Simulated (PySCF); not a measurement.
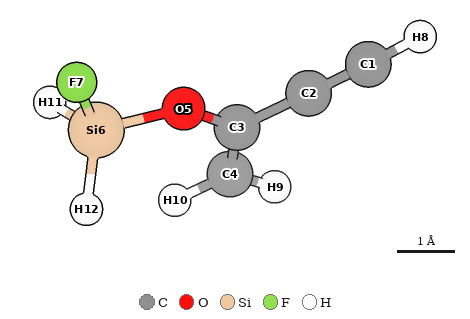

Figure 1. The input geometry (ball-and-stick view, seen at a tilt; atoms are numbered from 1 in the order of the input). Bond lengths as drawn: C–C 1.20 to 1.43 Å, C–H 1.04 to 1.10 Å, C–O 1.33 Å, F–Si 1.58 Å, H–Si 1.44 to 1.46 Å and O–Si 1.61 Å.

**Geometry relaxation of C4H5FOSi**

System: C4H5FOSi.
Method: PBE0-D3(BJ)/def2-SVP geometry optimisation, gas phase (PySCF 2.14.0).

Input file
```
{"job": {"xc": "PBE0", "basis": "def2-SVP", "d3": "d3bj", "grid": 1, "shake": 0.01, "kind": "geom"}, "charge": 0, "multiplicity": 1}
C      2.257820     1.849210     1.026680
C      1.498770     1.012960     0.610820
C      0.570320     0.030410     0.134740
C      1.042620    -1.087870    -0.440150
O     -0.708180     0.351610     0.335900
Si    -2.116290    -0.358680     0.024400
F     -3.118360     0.724030     0.601450
H      2.915430     2.614610     1.368000
H      2.056370    -1.275120    -0.545890
H      0.309090    -1.831190    -0.778400
H     -2.373790    -0.481380    -1.390360
H     -2.294110    -1.576870     0.808510
```

The first line tells a small driver script what to run in PySCF; the rest is the geometry in Å.

Hardware: 1 CPU thread, shared host.

Launch command:
```bash
OMP_NUM_THREADS=1 python <driver script> task.json out
```

The program's output
```
step   0  E = -619.15361597  max force = 0.059322
step   1  E = -619.16128247  max force = 0.017510
step   2  E = -619.16176865  max force = 0.002727
step   3  E = -619.16196082  max force = 0.003243
step   4  E = -619.16205683  max force = 0.002478
step   5  E = -619.16211882  max force = 0.000845
step   6  E = -619.16213386  max force = 0.000521
step   7  E = -619.16214068  max force = 0.000618
step   8  E = -619.16214282  max force = 0.001100
step   9  E = -619.16214787  max force = 0.000906
step  10  E = -619.16215830  max force = 0.000261
optimisation converged
```

Trajectory as extended XYZ (Å, eV, eV/Å), 11 frames, from step=0 to step=10
```
12
Properties=species:S:1:pos:R:3:forces:R:3 step=0 energy=-16848.02805
C     2.2578    1.8492    1.0267    0.3308   0.4158   0.1177
C     1.4988    1.0130    0.6108   -0.6515  -0.3378  -0.1444
C     0.5703    0.0304    0.1347    1.3202   0.0858   0.0522
C     1.0426   -1.0879   -0.4401   -3.0504   0.0475   0.1449
O    -0.7082    0.3516    0.3359    1.3958   0.5617   0.1902
Si   -2.1163   -0.3587    0.0244   -0.9882  -0.5213   0.1456
F    -3.1184    0.7240    0.6015   -1.0457   0.7072   0.3863
H     2.9154    2.6146    1.3680    0.2707   0.2287   0.1514
H     2.0564   -1.2751   -0.5459    2.1450  -0.3180  -0.2238
H     0.3091   -1.8312   -0.7784    0.2694  -0.0893  -0.0882
H    -2.3738   -0.4814   -1.3904   -0.0322  -0.2390  -0.8490
H    -2.2941   -1.5769    0.8085    0.0361  -0.5413   0.1171
12
Properties=species:S:1:pos:R:3:forces:R:3 step=1 energy=-16848.23667
C     1.9889    1.5554    0.7035   -0.0892  -0.0302  -0.0149
C     1.1977    0.7261    0.3089    0.1521   0.0629  -0.0027
C     0.2567   -0.2433   -0.1635   -0.5499   0.1384   0.1360
C     0.6189   -1.3924   -0.7470    0.9004  -0.2101  -0.1086
O    -1.0292    0.1307    0.0521   -0.0989   0.0760   0.0325
Si   -2.5121   -0.5683   -0.2373    0.2148   0.0278  -0.0471
F    -3.6014    0.4774    0.3367    0.1521  -0.1338  -0.0536
H     2.6732    2.3037    1.0573    0.0406  -0.0009   0.0045
H     1.6962   -1.6072   -0.8644   -0.5261   0.0424   0.0029
H    -0.0979   -2.1284   -1.1067   -0.1266  -0.0471  -0.0229
H    -2.7232   -0.7366   -1.6986   -0.0320   0.0472   0.0302
H    -2.6261   -1.8521    0.4989   -0.0374   0.0275   0.0436
12
Properties=species:S:1:pos:R:3:forces:R:3 step=2 energy=-16848.24990
C     2.0021    1.5591    0.6941   -0.0071   0.0276   0.0151
C     1.1963    0.7381    0.3137   -0.0482   0.0493   0.0191
C     0.2389   -0.2265   -0.1417    0.0724  -0.0135  -0.0481
C     0.6192   -1.3742   -0.7293   -0.0847  -0.1402  -0.0641
O    -1.0450    0.1445    0.0717    0.1329   0.0538   0.0518
Si   -2.5015   -0.5843   -0.2472   -0.0105  -0.0541  -0.0326
F    -3.6099    0.4319    0.3323    0.0208  -0.0222  -0.0007
H     2.7067    2.2957    1.0346    0.0150  -0.0161  -0.0066
H     1.6726   -1.6192   -0.8801   -0.0725   0.1336   0.0736
H    -0.1180   -2.1009   -1.0776   -0.0391  -0.0274  -0.0160
H    -2.7075   -0.7261   -1.7106    0.0116   0.0084   0.0040
H    -2.6122   -1.8733    0.4801    0.0094   0.0008   0.0046
12
Properties=species:S:1:pos:R:3:forces:R:3 step=3 energy=-16848.25512
C     2.0064    1.5679    0.6863    0.0130   0.0222   0.0127
C     1.1947    0.7499    0.3124   -0.0213  -0.0691  -0.0403
C     0.2338   -0.2166   -0.1357    0.0364  -0.1372  -0.0921
C     0.5892   -1.3746   -0.7229   -0.1502   0.0987   0.0493
O    -1.0439    0.1578    0.0865    0.0123   0.1664   0.1033
Si   -2.4816   -0.5946   -0.2525   -0.0990  -0.0748  -0.0219
F    -3.6084    0.3909    0.3389   -0.0543   0.0293   0.0253
H     2.7233    2.2963    1.0194   -0.0035  -0.0090  -0.0050
H     1.6388   -1.6046   -0.8700    0.1668  -0.0572  -0.0316
H    -0.1557   -2.1018   -1.0624    0.0562   0.0571   0.0240
H    -2.6797   -0.7117   -1.7183    0.0215  -0.0125  -0.0102
H    -2.5753   -1.8940    0.4583    0.0223  -0.0139  -0.0133
12
Properties=species:S:1:pos:R:3:forces:R:3 step=4 energy=-16848.25774
C     2.0126    1.5642    0.6754    0.0031   0.0049   0.0042
C     1.1924    0.7518    0.3074   -0.0240   0.0159  -0.0027
C     0.2236   -0.2090   -0.1333    0.0405  -0.0860  -0.0323
C     0.5846   -1.3658   -0.7167   -0.0786   0.0410   0.0176
O    -1.0534    0.1666    0.0977    0.0349   0.1274   0.0708
Si   -2.4849   -0.5976   -0.2510   -0.0587  -0.0682  -0.0324
F    -3.6275    0.3664    0.3474   -0.0191   0.0087   0.0113
H     2.7388    2.2858    1.0023    0.0001  -0.0016  -0.0016
H     1.6389   -1.5889   -0.8596    0.0692  -0.0425  -0.0323
H    -0.1545   -2.0981   -1.0529    0.0257   0.0106   0.0022
H    -2.6705   -0.7032   -1.7196    0.0026  -0.0041  -0.0011
H    -2.5585   -1.9074    0.4429    0.0043  -0.0061  -0.0037
12
Properties=species:S:1:pos:R:3:forces:R:3 step=5 energy=-16848.25942
C     2.0140    1.5738    0.6635   -0.0087  -0.0181  -0.0059
C     1.1895    0.7610    0.3056    0.0283   0.0170   0.0067
C     0.2187   -0.2025   -0.1232    0.0237   0.0036  -0.0104
C     0.5717   -1.3592   -0.7105    0.0408  -0.0038  -0.0045
O    -1.0562    0.1771    0.1219   -0.0170   0.0406   0.0434
Si   -2.4773   -0.6048   -0.2482   -0.0058  -0.0338  -0.0289
F    -3.6430    0.3270    0.3591    0.0215  -0.0060  -0.0058
H     2.7469    2.2930    0.9800   -0.0014   0.0083   0.0033
H     1.6242   -1.5946   -0.8715   -0.0416   0.0247   0.0065
H    -0.1742   -2.0876   -1.0347   -0.0156  -0.0368  -0.0194
H    -2.6451   -0.6885   -1.7208   -0.0123   0.0024   0.0080
H    -2.5276   -1.9297    0.4187   -0.0118   0.0017   0.0070
12
Properties=species:S:1:pos:R:3:forces:R:3 step=6 energy=-16848.25983
C     2.0162    1.5740    0.6604    0.0018  -0.0067  -0.0012
C     1.1895    0.7623    0.3051   -0.0001   0.0081   0.0066
C     0.2156   -0.2000   -0.1202    0.0113   0.0103  -0.0198
C     0.5688   -1.3546   -0.7123    0.0091   0.0060   0.0027
O    -1.0591    0.1794    0.1310    0.0048  -0.0039   0.0268
Si   -2.4757   -0.6102   -0.2457   -0.0051  -0.0102  -0.0144
F    -3.6457    0.3180    0.3579    0.0077   0.0008  -0.0003
H     2.7509    2.2925    0.9745   -0.0038   0.0046   0.0019
H     1.6220   -1.5811   -0.8769   -0.0214   0.0014  -0.0015
H    -0.1737   -2.0877   -1.0367   -0.0005  -0.0102  -0.0079
H    -2.6406   -0.6928   -1.7184   -0.0019  -0.0021   0.0036
H    -2.5263   -1.9350    0.4214   -0.0020   0.0017   0.0034
12
Properties=species:S:1:pos:R:3:forces:R:3 step=7 energy=-16848.26002
C     2.0152    1.5759    0.6619    0.0049   0.0023   0.0016
C     1.1896    0.7641    0.3049   -0.0058  -0.0046  -0.0044
C     0.2155   -0.1976   -0.1220   -0.0089   0.0123  -0.0029
C     0.5666   -1.3498   -0.7201   -0.0058   0.0016  -0.0009
O    -1.0588    0.1793    0.1377    0.0069  -0.0318   0.0061
Si   -2.4728   -0.6163   -0.2406    0.0023   0.0157   0.0001
F    -3.6445    0.3159    0.3530   -0.0052  -0.0004   0.0031
H     2.7477    2.2961    0.9778   -0.0028   0.0009   0.0009
H     1.6187   -1.5744   -0.8903    0.0018  -0.0012  -0.0053
H    -0.1754   -2.0840   -1.0449    0.0045   0.0093   0.0014
H    -2.6339   -0.7079   -1.7130    0.0044  -0.0046  -0.0009
H    -2.5262   -1.9364    0.4355    0.0036   0.0005   0.0012
12
Properties=species:S:1:pos:R:3:forces:R:3 step=8 energy=-16848.26008
C     2.0130    1.5801    0.6625    0.0028   0.0078   0.0030
C     1.1887    0.7671    0.3055   -0.0073  -0.0098  -0.0053
C     0.2147   -0.1951   -0.1207   -0.0267   0.0271  -0.0032
C     0.5637   -1.3408   -0.7321   -0.0090  -0.0092  -0.0045
O    -1.0590    0.1757    0.1531    0.0052  -0.0565  -0.0062
Si   -2.4689   -0.6267   -0.2316    0.0140   0.0372   0.0130
F    -3.6462    0.3086    0.3458   -0.0115  -0.0042   0.0027
H     2.7424    2.3033    0.9788   -0.0005  -0.0031  -0.0002
H     1.6144   -1.5598   -0.9151    0.0196  -0.0028  -0.0046
H    -0.1775   -2.0762   -1.0569    0.0033   0.0193   0.0074
H    -2.6181   -0.7304   -1.7044    0.0060  -0.0034  -0.0028
H    -2.5254   -1.9410    0.4549    0.0042  -0.0021   0.0007
12
Properties=species:S:1:pos:R:3:forces:R:3 step=9 energy=-16848.26021
C     2.0101    1.5839    0.6629   -0.0003   0.0075   0.0025
C     1.1872    0.7695    0.3054   -0.0060  -0.0063  -0.0060
C     0.2146   -0.1939   -0.1209   -0.0191   0.0183  -0.0006
C     0.5646   -1.3358   -0.7390   -0.0077  -0.0084  -0.0040
O    -1.0589    0.1704    0.1612   -0.0006  -0.0466  -0.0059
Si   -2.4676   -0.6326   -0.2263    0.0137   0.0321   0.0110
F    -3.6477    0.3033    0.3445   -0.0089  -0.0046   0.0022
H     2.7374    2.3089    0.9795    0.0015  -0.0036   0.0000
H     1.6149   -1.5512   -0.9286    0.0197   0.0004  -0.0042
H    -0.1760   -2.0720   -1.0628    0.0010   0.0159   0.0062
H    -2.6108   -0.7408   -1.6994    0.0044  -0.0015  -0.0019
H    -2.5259   -1.9450    0.4636    0.0025  -0.0031   0.0009
12
Properties=species:S:1:pos:R:3:forces:R:3 step=10 energy=-16848.26050
C     2.0033    1.5912    0.6622   -0.0055   0.0010   0.0003
C     1.1836    0.7732    0.3053    0.0023   0.0065  -0.0006
C     0.2154   -0.1946   -0.1205    0.0054   0.0023  -0.0091
C     0.5703   -1.3309   -0.7460    0.0042  -0.0021  -0.0009
O    -1.0587    0.1581    0.1702   -0.0092  -0.0073   0.0134
Si   -2.4681   -0.6395   -0.2205    0.0032   0.0025  -0.0044
F    -3.6499    0.2950    0.3494    0.0023  -0.0027   0.0010
H     2.7281    2.3189    0.9783    0.0023  -0.0019   0.0007
H     1.6212   -1.5389   -0.9432    0.0020   0.0053  -0.0008
H    -0.1684   -2.0693   -1.0674   -0.0040  -0.0018  -0.0023
H    -2.6063   -0.7452   -1.6945   -0.0011   0.0008   0.0014
H    -2.5289   -1.9533    0.4666   -0.0019  -0.0027   0.0012
```

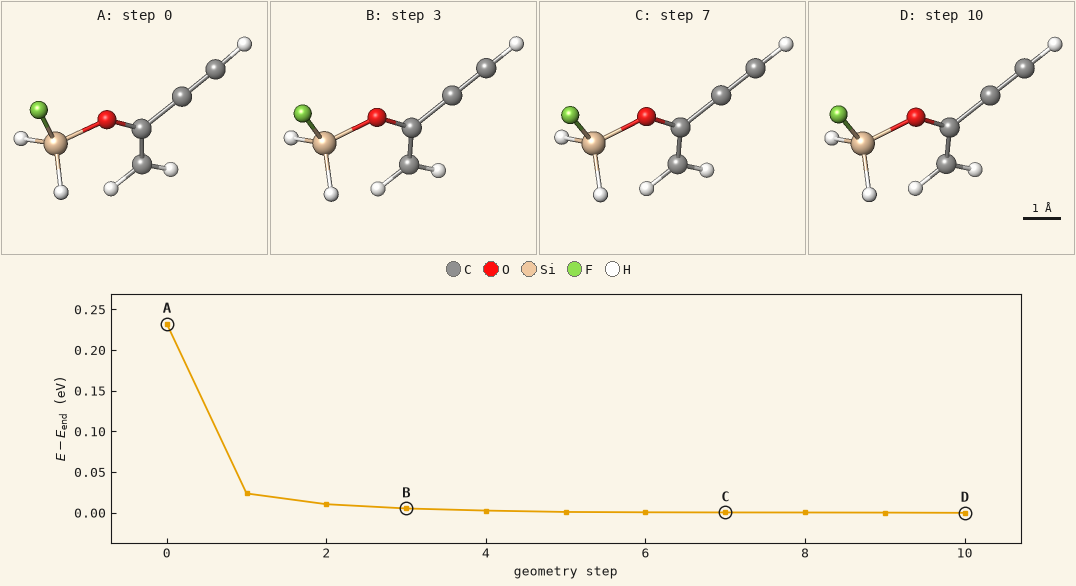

Figure 2. Frames of the relaxation (ball-and-stick view, seen at a tilt) above the curves, on which the letters mark them (steps are counted from 0).

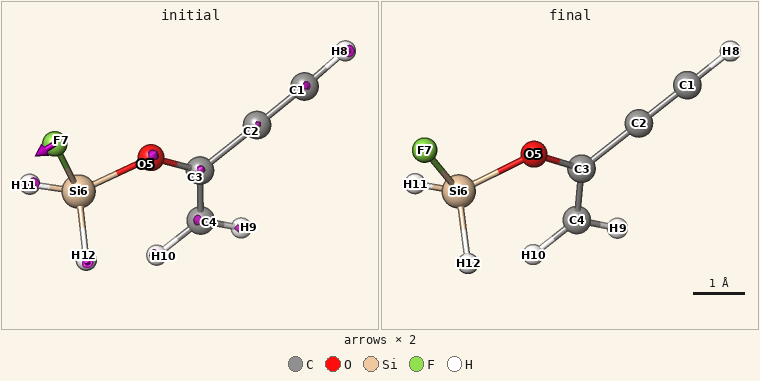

Figure 3. Before (left) and after (right) the relaxation, at one scale (ball-and-stick view, seen at a tilt). The pink arrows give the displacements, magnified 2 times. The largest move after the best rigid fit is that of F7, 0.24 Å. By element the largest moves are F 0.24 Å, H 0.17 Å, O 0.14 Å, C 0.12 Å, Si 0.01 Å. Distances before and after: O5–Si6 1.608 → 1.666 Å, C4–H9 1.036 → 1.089 Å, Si6–H11 1.443 → 1.484 Å, Si6–F7 1.584 → 1.611 Å. Among the angles that change: C3–O5–Si6 134.8° → 128.4°, O5–Si6–F7 100.5° → 105.1°, C3–C4–H10 117.4° → 122.0°. Over 10 geometry steps the energy falls by 0.232 eV. The largest force component goes from 3.1 to 0.013 eV/Å. (Atoms are counted from 1 in the order of the input.)

Key numbers

```json
{"quantity": "outcome", "value": "converged"}
{"quantity": "total energy", "value": "−619.162158 hartree"}
{"quantity": "dipole moment", "value": "1.84 D"}
{"quantity": "point group", "value": "C1"}
{"quantity": "wall time", "value": "64 s"}
{"quantity": "peak memory", "value": "0.52 GiB"}
```

Hardware used: one thread of Arm Neoverse V1. The machine was shared with other jobs.
